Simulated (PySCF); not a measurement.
**C3H10NO2Si (doublet): density, localisation and related maps**

```xyz
17

C    -1.2956   -1.1281    0.9918
C    -0.8714   -0.2506   -0.1826
C    -1.9481    0.7740   -0.5290
O     0.3036    0.4451    0.1199
Si    1.8060   -0.1821    0.2972
N     2.7879    1.2366    0.1070
O     2.1890   -1.2814   -0.8444
H    -2.2168   -1.6541    0.7564
H    -0.5109   -1.8501    1.2060
H    -1.4494   -0.5105    1.8734
H    -0.6904   -0.8969   -1.0559
H    -2.8608    0.2707   -0.8365
H    -1.6046    1.4134   -1.3384
H    -2.1554    1.3958    0.3387
H     2.4301    2.0812    0.5237
H     3.7682    1.1425    0.3166
H     2.3117   -0.9935   -1.7538
```

Geometry: GFN2-xTB.

Theory: PySCF, UKS B3LYP, pcH-1 on C H N O Si, non-relativistic, mean-field spin-orbit, GIAO.

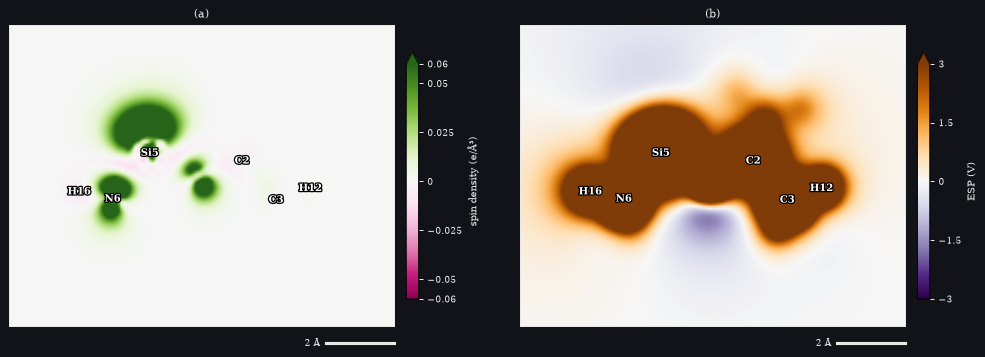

Figure 1. (a) spin density; (b) molecular electrostatic potential on the plane of atoms Si5, N6 and H16.

### Describe what can be read from this map.

- Atoms in the plane: C, Si, N and H.
- The unpaired spin (1 electron) lies mostly on Si5 (about 0.7), N6 (about 0.1) and O4 (about 0.1), in electrons by Hirshfeld's partition.
- In this plane, outside the dense part of the molecule, the potential is most negative (−1.7 V) near O4, which lies off the plane.

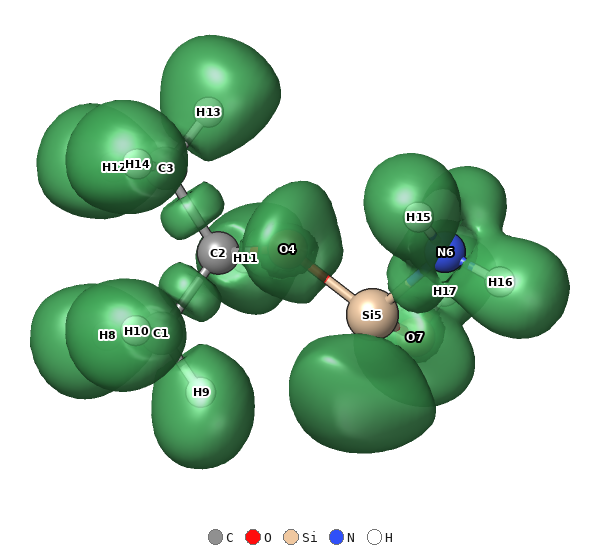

Figure 2. Isosurface of the ELF at 0.75 (green), seen at a tilt. Core shells and regions of very low density are left out.

### What do the ELF domains correspond to?

The surface consists of two regions between bonded C–C atoms (shared pairs), seven regions around hydrogen nuclei, one region on O in which the atom's valence shell and bonds are merged, one lobe on Si, pointing away from the bonds (non-bonding electrons), one joined region spread over several atoms (H, N), in which their bonds and any lone pairs are merged and one joined region spread over several atoms (H, O), in which their bonds and any lone pairs are merged. Along the contacts the grid gives the following. C–O (1.40 Å): the ELF peaks at about 0.90 between the atoms (a polar covalent bond). C–C (1.53 Å): the ELF peaks at about 0.95 between the atoms, as expected for localised, covalent bonding.

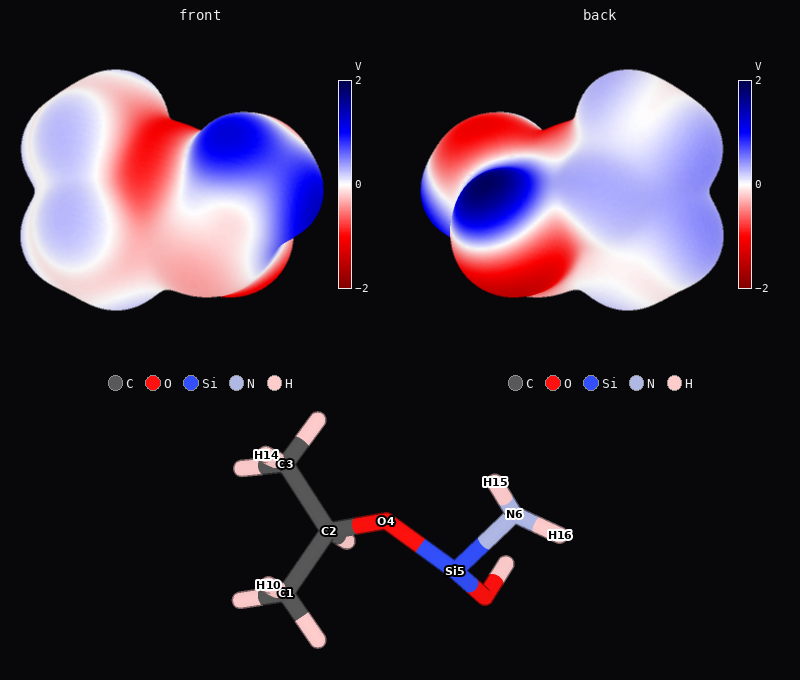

Figure 3. The molecular electrostatic potential painted on the density surface at 0.001 e/bohr³, seen from the front and from behind; red is negative and blue positive. The bare structure is drawn below in the same view.

### Which sites attract a positive test charge, and which a negative one?

A positive charge is drawn to the negative regions and a negative charge to the positive ones. The most negative region (about −1.4 V) lies over O7, the most positive (about +1.8 V) over H17. O7 is a likely acceptor of a hydrogen bond.

Cost: the PySCF run behind this (17 atoms in its input) took 69 s of wall time on one thread of Intel Xeon Platinum 8581C, with a peak memory of 0.97 GiB. The host was shared with other jobs.
